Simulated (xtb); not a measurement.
**CH3ClFSSn (SMILES C[S][Sn]([F])[Cl]) at 6 levels**

We compute a comparison of 6 runs (GFN2-xTB) of CH3ClFSSn. 

The results are computed with xtb 6.7.1.

### 1 The molecule

The species is CH3ClFSSn (8 atoms), meant as a doublet with charge 0. SMILES: `C[S][Sn]([F])[Cl]`. Geometry: a GFN2-xTB relaxation, a rough one for these elements and not checked as a minimum. This is one conformer, not always the lowest.

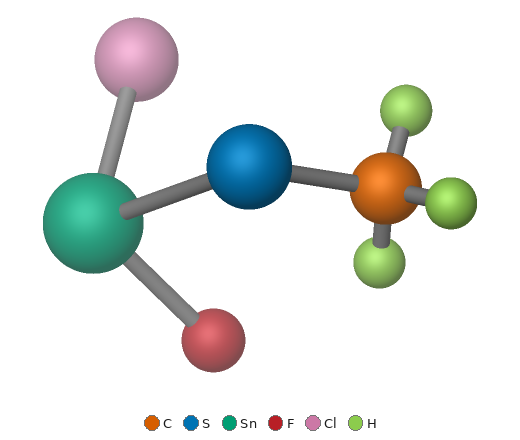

Viewed from a chosen angle; carbon orange, sulfur blue, tin teal, fluorine red, chlorine pink, hydrogen green.

### 2 The energy at GFN2-xTB (ALPB acetonitrile) (run 1)

.CHRG reads:

```
0
```

.UHF reads:

```
1
```

geom.xyz reads:

```xyz
8

C      0.776730     0.881850     0.547340
S      0.171890    -0.513380     1.493200
Sn    -1.061460    -2.036220    -0.433830
F      0.291520    -1.312040    -1.866210
Cl    -2.849590    -0.487810    -0.841060
H      1.100460     0.541740    -0.433140
H      1.602960     1.326180     1.094830
H     -0.032520     1.599670     0.438870
```

Started as:

```
$ xtb geom.xyz --alpb acetonitrile --sp --gfn2 > xtb.out
```

What it wrote:

```text
[...]
      * Solvation model:               ALPB
        Solvent                        acetonitrile
[...]
        Solvent mass                       4.1050E+01 g/mol
[...]
          :  # basis functions                  41          :
[...]
          :  # electrons                        31          :
[...]
          :  Hamiltonian                  GFN2-xTB          :
[...]
          :  net charge                          0          :
          :  unpaired electrons                  1          :
[...]
         ::                     SUMMARY                     ::
         :::::::::::::::::::::::::::::::::::::::::::::::::::::
         :: total energy             -18.432840623909 Eh    ::
         :: total w/o Gsasa/hb       -18.426097076779 Eh    ::
         :: gradient norm              0.009776704136 Eh/a0 ::
         :: HOMO-LUMO gap              5.067383728767 eV    ::
         ::.................................................::
         :: SCC energy               -18.494790017871 Eh    ::
         :: -> isotropic ES            0.022688692974 Eh    ::
         :: -> anisotropic ES          0.000887734681 Eh    ::
         :: -> anisotropic XC          0.002090638757 Eh    ::
         :: -> dispersion             -0.006596407063 Eh    ::
         :: -> Gsolv                  -0.016516967064 Eh    ::
         ::    -> Gelec               -0.009773419934 Eh    ::
         ::    -> Gsasa               -0.011228479837 Eh    ::
         ::    -> Ghb                 -0.000713722045 Eh    ::
         ::    -> Gshift               0.005198654751 Eh    ::
[...]
          | TOTAL ENERGY              -18.432840623909 Eh   |
          | GRADIENT NORM               0.009776704136 Eh/α |
          | HOMO-LUMO GAP               5.067383728767 eV   |
           -------------------------------------------------
[...]
```

Standard error:

```text
normal termination of xtb
```

It took 0.034 s on 1 thread of Intel Xeon 6975P-C (Granite Rapids), shared host.

### 3 A single-point energy at GFN2-xTB (ALPB benzene) (run 2)

geom.xyz is that of step 2.

Started as:

```
$ xtb geom.xyz -c 0 -u 1 --sp --gfn 2 --alpb benzene > geom.out 2> xtb.err
```

What it wrote:

```text
* xtb version 6.7.1
[...]
      * Solvation model:               ALPB
        Solvent                        benzene
[...]
        Solvent mass                       7.8110E+01 g/mol
[...]
          :  # basis functions                  41          :
[...]
          :  # electrons                        31          :
[...]
          :  Hamiltonian                  GFN2-xTB          :
[...]
          :  net charge                          0          :
          :  unpaired electrons                  1          :
[...]
         ::                     SUMMARY                     ::
         :::::::::::::::::::::::::::::::::::::::::::::::::::::
         :: total energy             -18.432682769108 Eh    ::
         :: total w/o Gsasa/hb       -18.425176896462 Eh    ::
         :: gradient norm              0.008101492908 Eh/a0 ::
         :: HOMO-LUMO gap              5.081586256046 eV    ::
         ::.................................................::
         :: SCC energy               -18.494632163069 Eh    ::
         :: -> isotropic ES            0.020385073192 Eh    ::
         :: -> anisotropic ES          0.001364113905 Eh    ::
         :: -> anisotropic XC          0.001989138004 Eh    ::
         :: -> dispersion             -0.006617933137 Eh    ::
         :: -> Gsolv                  -0.015599943150 Eh    ::
         ::    -> Gelec               -0.008094070504 Eh    ::
         ::    -> Gsasa               -0.012180321272 Eh    ::
         ::    -> Ghb                  0.000000000000 Eh    ::
         ::    -> Gshift               0.004674448626 Eh    ::
[...]
          | TOTAL ENERGY              -18.432682769108 Eh   |
          | GRADIENT NORM               0.008101492908 Eh/α |
          | HOMO-LUMO GAP               5.081586256046 eV   |
           -------------------------------------------------
[...]
```

Standard error:

```text
normal termination of xtb
```

It took 0.034 s on 1 thread of Intel Xeon 6975P-C (Granite Rapids), shared host.

Runs 3 to 5 aren't shown in full; the table further down has their settings and results.

### 4 A single-point energy at GFN2-xTB (ALPB phenol) (run 6)

input.xyz reads:

```xyz
8

C      0.77673000     0.88185000     0.54734000
S      0.17189000    -0.51338000     1.49320000
Sn    -1.06146000    -2.03622000    -0.43383000
F      0.29152000    -1.31204000    -1.86621000
Cl    -2.84959000    -0.48781000    -0.84106000
H      1.10046000     0.54174000    -0.43314000
H      1.60296000     1.32618000     1.09483000
H     -0.03252000     1.59967000     0.43887000
```

Started as:

```
$ xtb input.xyz --alpb phenol -u 1 --parallel 1 > run.log
```

What it wrote:

```text
* xtb version 6.7.1
[...]
      * Solvation model:               ALPB
        Solvent                        phenol
[...]
        Solvent mass                       9.4110E+01 g/mol
[...]
          :  # basis functions                  41          :
[...]
          :  # electrons                        31          :
[...]
          :  Hamiltonian                  GFN2-xTB          :
[...]
          :  net charge                          0          :
          :  unpaired electrons                  1          :
[...]
         ::                     SUMMARY                     ::
         :::::::::::::::::::::::::::::::::::::::::::::::::::::
         :: total energy             -18.437636289534 Eh    ::
         :: total w/o Gsasa/hb       -18.432159751184 Eh    ::
         :: gradient norm              0.015703658039 Eh/a0 ::
         :: HOMO-LUMO gap              5.011901681080 eV    ::
         ::.................................................::
         :: SCC energy               -18.499585683495 Eh    ::
         :: -> isotropic ES            0.030503221137 Eh    ::
         :: -> anisotropic ES         -0.000198888289 Eh    ::
         :: -> anisotropic XC          0.002379123077 Eh    ::
         :: -> dispersion             -0.006580129598 Eh    ::
         :: -> Gsolv                  -0.024347092827 Eh    ::
         ::    -> Gelec               -0.018870554477 Eh    ::
         ::    -> Gsasa               -0.007636193297 Eh    ::
         ::    -> Ghb                 -0.000268032878 Eh    ::
         ::    -> Gshift               0.002427687824 Eh    ::
[...]
          | TOTAL ENERGY              -18.437636289534 Eh   |
          | GRADIENT NORM               0.015703658039 Eh/α |
          | HOMO-LUMO GAP               5.011901681080 eV   |
           -------------------------------------------------
[...]
```

Standard error:

```text
normal termination of xtb
```

It took 0.05 s on 1 thread of Intel Xeon 6975P-C (Granite Rapids), shared host.

### 5 The series

```
run                         level  energy (Eh)  dipole moment (D)  HOMO energy (eV)  LUMO energy (eV)  wall time
  1  GFN2-xTB (ALPB acetonitrile)   -18.432841               4.39            -11.26             -6.19    0.034 s
  2       GFN2-xTB (ALPB benzene)   -18.432683               4.27            -11.28             -6.20    0.034 s
  3           GFN2-xTB (ALPB cs2)   -18.432794               4.18            -11.20             -6.09    0.034 s
  4           GFN2-xTB (ALPB dmf)   -18.433469               4.27            -11.24             -6.16    0.038 s
  5    GFN2-xTB (ALPB hexadecane)   -18.430564               4.07            -11.18             -6.06    0.034 s
  6        GFN2-xTB (ALPB phenol)   -18.437636               4.90            -11.23             -6.22     0.05 s
```

### 6 Outcome

| quantity | value |
| --- | --- |
| run 6: total energy | -18.43764 Eh |
| run 6: dipole moment | 4.90 D |
| run 6: HOMO energy (partly filled) | -11.23 eV |
| run 6: LUMO energy | -6.22 eV |
| run 6: dispersion energy | -17.28 kJ/mol |
| run 6: solvent term in the energy | -63.9 kJ/mol |
| run 6: mean polarisability (D4 model) | 95.7 bohr³ |

In words: Over the runs the total energy spans 0.192 eV. All runs together took 0.22 s, the longest 0.05 s.
